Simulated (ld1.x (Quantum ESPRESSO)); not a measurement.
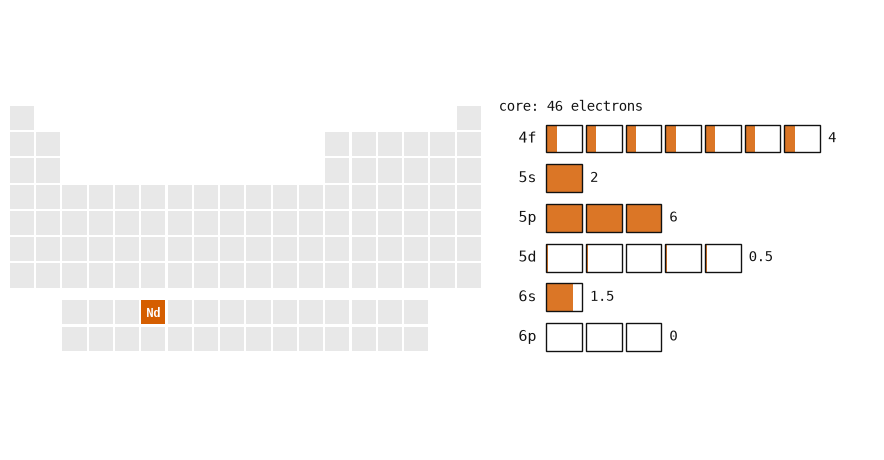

Left, the place of neodymium in the periodic table; right, the valence shells of the reference configuration: a box for each of the 2l + 1 orbitals, shaded by the share of the shell that is filled, with the electron count at the right. The shells are those of the unaltered input.

# Pseudopotential generation: Nd (part 1 of 2)

System: neodymium (Nd, Z = 60), core [Kr] 4d10, reference valence 4f4 5s2 5p6 5d0.5 6s1.5 6p0, valence charge 14. (This line and the method describe the unaltered input from which the odd one was made.)
Method: PAW potential, PBE, fully relativistic, made with ld1.x (Quantum ESPRESSO) 7.5.

**Input**
```
 &input
   title='Nd', zed=60., rel=2, dft='PBE', iswitch=3, tr2=1e-8,
   config='[Xe] 4f4 5d0.5 6s1.5 6p0', rel_dist='average',
   nld=7, rlderiv=3.20, eminld=-5.0, emaxld=5.0, deld=0.02
 /
 &inputp
   pseudotype=3, lpaw=.true., tm=.true., lloc=-1, rcloc=2.15,
   nlcc=.true., new_core_ps=.true.,
   which_augfun='BG', rmatch_augfun=1.10,
   file_pseudopw='Nd.UPF', file_wfcaegen='ae.wfc', file_wfcncgen='nc.wfc', file_beta='beta', file_chi='chi', file_wfcusgen='us.wfc'
 /
8
5S  1  0   2.00   0.00  1.90  2.05  0.0
6S  2  0   1.50   0.00  1.90  2.05  0.0
5P  2  1   6.00   0.00  2.30  2.95  0.0
6P  3  1   0.00   0.00  2.30  2.95  0.0
5D  3  2   0.50   0.00  2.15  2.50  0.0
5D  3  2   0.00   1.85  2.15  2.50  0.0
4F  4  3   4.00   0.00  1.20  1.55  0.0
4F  4  3   0.00   1.90  1.20  1.55  0.0
 &test
   configts(1)='4f4 5s2 5p6 5d0.5 6s1.5 6p0'
 /
```

Run as:
```bash
ld1.x < Nd.in > Nd.out
```

**Log**
```
     Program LD1 v.7.5
 state nlj           4           3   2.5000000000000000       not converged
 state nlj           4           3   3.5000000000000000       not converged
     --------------------------- All-electron run ----------------------------

     Nd
     dirac relativistic calculation

     atomic number is 60.00
     dft =PBE   lsd =0 sic =0 latt =0  beta=0.20 tr2=1.0E-08
     Exchange-correlation= PBE
                           (   1   4   3   4   0   0   0)
     mesh =1257 r(mesh) = 100.04854 a.u. xmin = -7.00 dx = 0.01250
     1 Ry =  13.60569312 eV, c = 137.03599908

     n l j   nl                  e(Ry)          e(Ha)          e(eV)
     Spin orbit split results
     1 0 0.5 1S 1( 2.00)     -3187.1050     -1593.5525    -43362.7725
     2 0 0.5 2S 1( 2.00)      -515.2220      -257.6110     -7009.9524
     2 1 0.5 2P 1( 2.00)      -487.3964      -243.6982     -6631.3657
     2 1 1.5 2P 1( 4.00)      -449.1711      -224.5856     -6111.2845
     3 0 0.5 3S 1( 2.00)      -111.7481       -55.8740     -1520.4098
     3 1 0.5 3P 1( 2.00)       -99.8731       -49.9366     -1358.8431
     3 1 1.5 3P 1( 4.00)       -92.2422       -46.1211     -1255.0188
     4 0 0.5 4S 1( 2.00)       -22.1896       -11.0948      -301.9047
     4 1 0.5 4P 1( 2.00)       -17.7089        -8.8544      -240.9413
     4 1 1.5 4P 1( 4.00)       -16.0542        -8.0271      -218.4284
     3 2 1.5 3D 1( 4.00)       -71.5779       -35.7890      -973.8672
     3 2 2.5 3D 1( 6.00)       -69.9286       -34.9643      -951.4266
     5 0 0.5 5S 1( 2.00)        -2.9221        -1.4611       -39.7572
     5 1 0.5 5P 1( 2.00)        -1.7329        -0.8664       -23.5769
     5 1 1.5 5P 1( 4.00)        -1.5122        -0.7561       -20.5743
     4 2 1.5 4D 1( 4.00)        -8.6943        -4.3472      -118.2923
     4 2 2.5 4D 1( 6.00)        -8.4019        -4.2010      -114.3141
     4 3 2.5 4F 1( 1.71)        -0.1017        -0.0509        -1.3840
     4 3 3.5 4F 1( 2.29)        -0.0723        -0.0361        -0.9831
     5 2 1.5 5D 1( 0.20)        -0.1216        -0.0608        -1.6547
     5 2 2.5 5D 1( 0.30)        -0.1103        -0.0552        -1.5011
     6 0 0.5 6S 1( 1.50)        -0.2407        -0.1203        -3.2745
     6 1 0.5 6P 1( 0.00)        -0.0901        -0.0451        -1.2263
     6 1 1.5 6P 1( 0.00)        -0.0790        -0.0395        -1.0742
     Averaged results
     1 0     1S 1( 2.00)     -3187.1050     -1593.5525    -43362.7725
     2 0     2S 1( 2.00)      -515.2220      -257.6110     -7009.9524
     2 1     2P 1( 6.00)      -461.9129      -230.9564     -6284.6449
     3 0     3S 1( 2.00)      -111.7481       -55.8740     -1520.4098
     3 1     3P 1( 6.00)       -94.7858       -47.3929     -1289.6269
     4 0     4S 1( 2.00)       -22.1896       -11.0948      -301.9047
     4 1     4P 1( 6.00)       -16.6057        -8.3029      -225.9327
     3 2     3D 1(10.00)       -70.5883       -35.2942      -960.4029
     5 0     5S 1( 2.00)        -2.9221        -1.4611       -39.7572
     5 1     5P 1( 6.00)        -1.5857        -0.7929       -21.5751
     4 2     4D 1(10.00)        -8.5189        -4.2594      -115.9054
     4 3     4F 1( 4.00)        -0.0849        -0.0424        -1.1549
     5 2     5D 1( 0.50)        -0.1148        -0.0574        -1.5625
     6 0     6S 1( 1.50)        -0.2407        -0.1203        -3.2745
     6 1     6P 1( 0.00)        -0.0827        -0.0413        -1.1249

     final scf error:  3.6E-09 reached in  20 iterations

     Etot =  -19259.701614 Ry,   -9629.850807 Ha, -262041.589806 eV

     Ekin =   20772.296361 Ry,   10386.148181 Ha,  282621.489750 eV
     Encl =  -47062.622752 Ry,  -23531.311376 Ha, -640319.602731 eV
     Eh   =    7476.888903 Ry,    3738.444452 Ha,  101728.255929 eV
     Exc  =    -446.264126 Ry,    -223.132063 Ha,   -6071.732755 eV

     normalization and overlap integrals

     s(1S/1S) =  1.000000  <r> =   0.0236  <r2> =    0.0008  r(max) =   0.0151
     s(2S/2S) =  1.000000  <r> =   0.1005  <r2> =    0.0120  r(max) =   0.0857
     s(2P/2P) =  1.000000  <r> =   0.0842  <r2> =    0.0088  r(max) =   0.0651
     s(2P/2P) =  1.000000  <r> =   0.0906  <r2> =    0.0100  r(max) =   0.0702
     s(3S/3S) =  1.000000  <r> =   0.2659  <r2> =    0.0809  r(max) =   0.2449
     s(3P/3P) =  1.000000  <r> =   0.2556  <r2> =    0.0760  r(max) =   0.2301
     s(3P/3P) =  1.000000  <r> =   0.2681  <r2> =    0.0833  r(max) =   0.2419
     s(4S/4S) =  1.000000  <r> =   0.6072  <r2> =    0.4163  r(max) =   0.5659
     s(4P/4P) =  1.000000  <r> =   0.6237  <r2> =    0.4426  r(max) =   0.5730
     s(4P/4P) =  1.000000  <r> =   0.6518  <r2> =    0.4833  r(max) =   0.5949
     s(3D/3D) =  1.000000  <r> =   0.2394  <r2> =    0.0676  r(max) =   0.1956
     s(3D/3D) =  1.000000  <r> =   0.2433  <r2> =    0.0697  r(max) =   0.1980
     s(5S/5S) =  1.000000  <r> =   1.4752  <r2> =    2.4496  r(max) =   1.3240
     s(5P/5P) =  1.000000  <r> =   1.6705  <r2> =    3.1736  r(max) =   1.4451
     s(5P/5P) =  1.000000  <r> =   1.7642  <r2> =    3.5437  r(max) =   1.5192
     s(4D/4D) =  1.000000  <r> =   0.7011  <r2> =    0.5708  r(max) =   0.6176
     s(4D/4D) =  1.000000  <r> =   0.7112  <r2> =    0.5872  r(max) =   0.6254
     s(4F/4F) =  1.000000  <r> =   1.1286  <r2> =    1.8641  r(max) =   0.6575
     s(4F/4F) =  1.000000  <r> =   1.1589  <r2> =    2.0106  r(max) =   0.6657
     s(5D/5D) =  1.000000  <r> =   3.4145  <r2> =   14.7215  r(max) =   2.2382
     s(5D/5D) =  1.000000  <r> =   3.5455  <r2> =   15.9135  r(max) =   2.2948
     s(6S/6S) =  1.000000  <r> =   4.5257  <r2> =   23.3084  r(max) =   3.8311
     s(6P/6P) =  1.000000  <r> =   6.1446  <r2> =   43.5122  r(max) =   5.0438
     s(6P/6P) =  1.000000  <r> =   6.4854  <r2> =   48.4493  r(max) =   5.3024

     ------------------------ End of All-electron run ------------------------

     --------------------- Generating PAW atomic setup --------------------

      Generating local potential from pseudized AE potential:
      Matching radius rcloc =   2.1500

      Local pseudo, rcloc= 2.129 Estimated cut-off energy=     5.54 Ry

      Computing core charge for nlcc:

       r > 0.99 : true rho core
      Core charge pseudized with two Bessel functions
      Integrated core pseudo-charge :  23.50

     Fully relativistic calculation: |psi|^2

     Wfc 5S LC norm =  0.99978048 SC norm =  0.00021948 missing  0.00000004
     Speed at rcutus      0.460 a.u.,  v/c =  0.003360,  (v/c)^2 = -0.00001129

     Wfc 6S LC norm =  0.99997782 SC norm =  0.00002065 missing  0.00000153
     Speed at rcutus      0.189 a.u.,  v/c =  0.001383,  (v/c)^2 =  0.00000191

     Wfc 5P LC norm =  0.99982883 SC norm =  0.00017110 missing  0.00000007
     Speed at rcutus      0.252 a.u.,  v/c =  0.001839,  (v/c)^2 = -0.00000338

     Wfc 5P LC norm =  0.99984576 SC norm =  0.00015391 missing  0.00000033
     Speed at rcutus      0.250 a.u.,  v/c =  0.001826,  (v/c)^2 = -0.00000334

     Wfc 6P LC norm =  0.99998873 SC norm =  0.00001072 missing  0.00000054
     Speed at rcutus      0.219 a.u.,  v/c =  0.001596,  (v/c)^2 =  0.00000255

     Wfc 6P LC norm =  0.99998982 SC norm =  0.00000835 missing  0.00000183
     Speed at rcutus      0.180 a.u.,  v/c =  0.001316,  (v/c)^2 =  0.00000173

     Wfc 5D LC norm =  0.99995414 SC norm =  0.00004571 missing  0.00000014
     Speed at rcutus      0.620 a.u.,  v/c =  0.004523,  (v/c)^2 =  0.00002045

     Wfc 5D LC norm =  0.99995732 SC norm =  0.00003892 missing  0.00000376
     Speed at rcutus      0.611 a.u.,  v/c =  0.004456,  (v/c)^2 =  0.00001986

     Wfc 4F LC norm =  0.99963159 SC norm =  0.00036840 missing  0.00000001
     Speed at rcutus      1.144 a.u.,  v/c =  0.008348,  (v/c)^2 =  0.00006969

     Wfc 4F LC norm =  0.99964027 SC norm =  0.00035931 missing  0.00000041
     Speed at rcutus      1.156 a.u.,  v/c =  0.008437,  (v/c)^2 =  0.00007118
      Wfc-us  5S rcutus= 2.025  Estimated cut-off energy=    12.87 Ry
      Wfc-us  6S rcutus= 2.025  Estimated cut-off energy=    23.99 Ry
      Wfc-us  5P rcutus= 2.947  Estimated cut-off energy=    10.03 Ry
      Wfc-us  5P rcutus= 2.947  Estimated cut-off energy=     9.92 Ry
      Wfc-us  6P rcutus= 2.947  Estimated cut-off energy=    18.75 Ry
      Wfc-us  6P rcutus= 2.947  Estimated cut-off energy=    18.47 Ry
      Wfc-us  5D rcutus= 2.474  Estimated cut-off energy=    18.27 Ry
      Wfc-us  5D rcutus= 2.474  Estimated cut-off energy=    18.22 Ry
      Wfc-us  5D rcutus= 2.474  Estimated cut-off energy=    28.33 Ry
      Wfc-us  5D rcutus= 2.474  Estimated cut-off energy=    27.73 Ry
      Wfc-us  4F rcutus= 1.538  Estimated cut-off energy=    66.75 Ry
      Wfc-us  4F rcutus= 1.538  Estimated cut-off energy=    66.70 Ry
      Wfc-us  4F rcutus= 1.538  Estimated cut-off energy=   112.18 Ry
      Wfc-us  4F rcutus= 1.538  Estimated cut-off energy=   111.71 Ry

     Required augmentation: BG   radius:    1.100000
     Message from routine us2paw:
     WARNING: using Bloechl style augmentation functions is not a good idea, as analytical overlap are not implemented in pwscf: use BESSEL or GAUSS instead.
     Message from routine us2paw:
     WARNING: using Bloechl style augmentation functions is not a good idea, as analytical overlap are not implemented in pwscf: use BESSEL or GAUSS instead.
     Message from routine us2paw:
     WARNING: using Bloechl style augmentation functions is not a good idea, as analytical overlap are not implemented in pwscf: use BESSEL or GAUSS instead.
     Message from routine us2paw:
     WARNING: using Bloechl style augmentation functions is not a good idea, as analytical overlap are not implemented in pwscf: use BESSEL or GAUSS instead.
     Message from routine us2paw:
     WARNING: using Bloechl style augmentation functions is not a good idea, as analytical overlap are not implemented in pwscf: use BESSEL or GAUSS instead.
     Message from routine us2paw:
     WARNING: using Bloechl style augmentation functions is not a good idea, as analytical overlap are not implemented in pwscf: use BESSEL or GAUSS instead.
     Message from routine us2paw:
     WARNING: using Bloechl style augmentation functions is not a good idea, as analytical overlap are not implemented in pwscf: use BESSEL or GAUSS instead.
     Message from routine us2paw:
     WARNING: using Bloechl style augmentation functions is not a good idea, as analytical overlap are not implemented in pwscf: use BESSEL or GAUSS instead.
     Message from routine us2paw:
     WARNING: using Bloechl style augmentation functions is not a good idea, as analytical overlap are not implemented in pwscf: use BESSEL or GAUSS instead.
     Message from routine us2paw:
     WARNING: using Bloechl style augmentation functions is not a good idea, as analytical overlap are not implemented in pwscf: use BESSEL or GAUSS instead.
     Message from routine us2paw:
     WARNING: using Bloechl style augmentation functions is not a good idea, as analytical overlap are not implemented in pwscf: use BESSEL or GAUSS instead.
     Message from routine us2paw:
     WARNING: using Bloechl style augmentation functions is not a good idea, as analytical overlap are not implemented in pwscf: use BESSEL or GAUSS instead.
     Message from routine us2paw:
     WARNING: using Bloechl style augmentation functions is not a good idea, as analytical overlap are not implemented in pwscf: use BESSEL or GAUSS instead.
     Message from routine us2paw:
     WARNING: using Bloechl style augmentation functions is not a good idea, as analytical overlap are not implemented in pwscf: use BESSEL or GAUSS instead.
     Message from routine us2paw:
     WARNING: using Bloechl style augmentation functions is not a good idea, as analytical overlap are not implemented in pwscf: use BESSEL or GAUSS instead.
     Message from routine us2paw:
     WARNING: using Bloechl style augmentation functions is not a good idea, as analytical overlap are not implemented in pwscf: use BESSEL or GAUSS instead.
     Message from routine us2paw:
     WARNING: using Bloechl style augmentation functions is not a good idea, as analytical overlap are not implemented in pwscf: use BESSEL or GAUSS instead.
     Message from routine us2paw:
     WARNING: using Bloechl style augmentation functions is not a good idea, as analytical overlap are not implemented in pwscf: use BESSEL or GAUSS instead.
     Message from routine us2paw:
     WARNING: using Bloechl style augmentation functions is not a good idea, as analytical overlap are not implemented in pwscf: use BESSEL or GAUSS instead.
     Message from routine us2paw:
     WARNING: using Bloechl style augmentation functions is not a good idea, as analytical overlap are not implemented in pwscf: use BESSEL or GAUSS instead.
     Message from routine us2paw:
     WARNING: using Bloechl style augmentation functions is not a good idea, as analytical overlap are not implemented in pwscf: use BESSEL or GAUSS instead.
     Message from routine us2paw:
     WARNING: using Bloechl style augmentation functions is not a good idea, as analytical overlap are not implemented in pwscf: use BESSEL or GAUSS instead.
     Message from routine us2paw:
     WARNING: using Bloechl style augmentation functions is not a good idea, as analytical overlap are not implemented in pwscf: use BESSEL or GAUSS instead.
     Message from routine us2paw:
     WARNING: using Bloechl style augmentation functions is not a good idea, as analytical overlap are not implemented in pwscf: use BESSEL or GAUSS instead.
     Message from routine us2paw:
     WARNING: using Bloechl style augmentation functions is not a good idea, as analytical overlap are not implemented in pwscf: use BESSEL or GAUSS instead.
     Message from routine us2paw:
     WARNING: using Bloechl style augmentation functions is not a good idea, as analytical overlap are not implemented in pwscf: use BESSEL or GAUSS instead.
     Message from routine us2paw:
     WARNING: using Bloechl style augmentation functions is not a good idea, as analytical overlap are not implemented in pwscf: use BESSEL or GAUSS instead.
     Message from routine us2paw:
     WARNING: using Bloechl style augmentation functions is not a good idea, as analytical overlap are not implemented in pwscf: use BESSEL or GAUSS instead.
     Gaussians generated with zeta:    26.733600

     Estimated PAW energy = -538.873125 Ryd

     The PAW screened D coefficients
     6.80624     2.03028     0.00000     0.00000     0.00000     0.00000
     0.00000     0.00000     0.00000     0.00000     0.00000     0.00000
     0.00000     0.00000
     2.03028     0.61357     0.00000     0.00000     0.00000     0.00000
     0.00000     0.00000     0.00000     0.00000     0.00000     0.00000
     0.00000     0.00000
     0.00000     0.00000    -0.29936     0.00000     0.72581     0.00000
     0.00000     0.00000     0.00000     0.00000     0.00000     0.00000
     0.00000     0.00000
     0.00000     0.00000     0.00000     0.08540     0.00000     0.63828
     0.00000     0.00000     0.00000     0.00000     0.00000     0.00000
     0.00000     0.00000
     0.00000     0.00000     0.72581     0.00000     0.44825     0.00000
     0.00000     0.00000     0.00000     0.00000     0.00000     0.00000
     0.00000     0.00000
     0.00000     0.00000     0.00000     0.63828     0.00000     0.33534
     0.00000     0.00000     0.00000     0.00000     0.00000     0.00000
     0.00000     0.00000
     0.00000     0.00000     0.00000     0.00000     0.00000     0.00000
     0.11844     0.00000     0.16118     0.00000     0.00000     0.00000
     0.00000     0.00000
     0.00000     0.00000     0.00000     0.00000     0.00000     0.00000
     0.00000     0.11954     0.00000     0.16185     0.00000     0.00000
     0.00000     0.00000
     0.00000     0.00000     0.00000     0.00000     0.00000     0.00000
     0.16118     0.00000     0.19986     0.00000     0.00000     0.00000
     0.00000     0.00000
     0.00000     0.00000     0.00000     0.00000     0.00000     0.00000
     0.00000     0.16185     0.00000     0.21384     0.00000     0.00000
     0.00000     0.00000
     0.00000     0.00000     0.00000     0.00000     0.00000     0.00000
     0.00000     0.00000     0.00000     0.00000    -2.37213     0.00000
    -2.29002     0.00000
     0.00000     0.00000     0.00000     0.00000     0.00000     0.00000
     0.00000     0.00000     0.00000     0.00000     0.00000    -2.33888
     0.00000    -2.19373
     0.00000     0.00000     0.00000     0.00000     0.00000     0.00000
     0.00000     0.00000     0.00000     0.00000    -2.29002     0.00000
    -5.18628     0.00000
     0.00000     0.00000     0.00000     0.00000     0.00000     0.00000
     0.00000     0.00000     0.00000     0.00000     0.00000    -2.19373
     0.00000    -4.67585
```

(Continued in part 2.) Outcome of the run: generated; the input is odd on purpose.

Timing: the run behind this took 1.6 s of wall time on one thread (processor not recorded).
